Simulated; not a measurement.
The radon ion Rn⁺; electrons: [Xe] 4f14 5d10 6s1 6p5 7s1 (high spin). Theory: scalar-relativistic Kohn-Sham, PBE, spin-polarised, spherical densities, finite nucleus (computed with the in-house radial solver).

```
Z 86
configuration [Xe] 4f14 5d10 6s1 6p5 7s1
relativity scalar-relativistic
functional pbe,pbe
spin polarised
nucleus finite rms 5.6915 fm
c 137.035999084
```

Launched within a batch that task.json describes:
```bash
python run_ks.py task.json out
```

Wanted: the radial spin density.

The curve integrates to 3 unpaired electrons, held by 6s (+1), 6p (+1) and 7s (+1). Its largest value, 1.44 electrons/bohr, lies near r = 1.7 bohr. Regions of the opposite sign hold 0.0023 electrons in all, from the polarisation of filled shells.

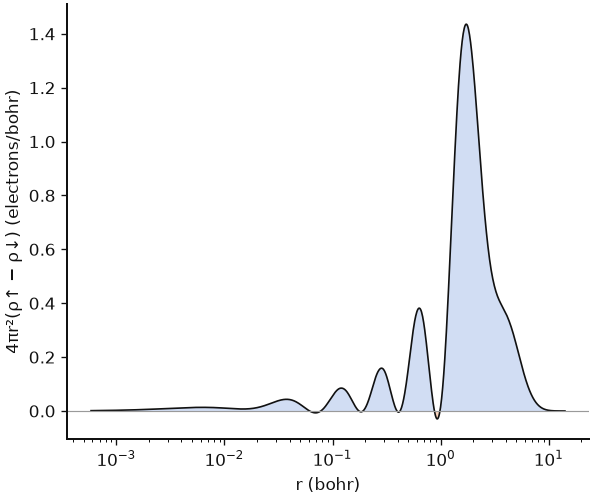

Timing: the run behind this took 0.39 s of wall time on one thread (processor not recorded).
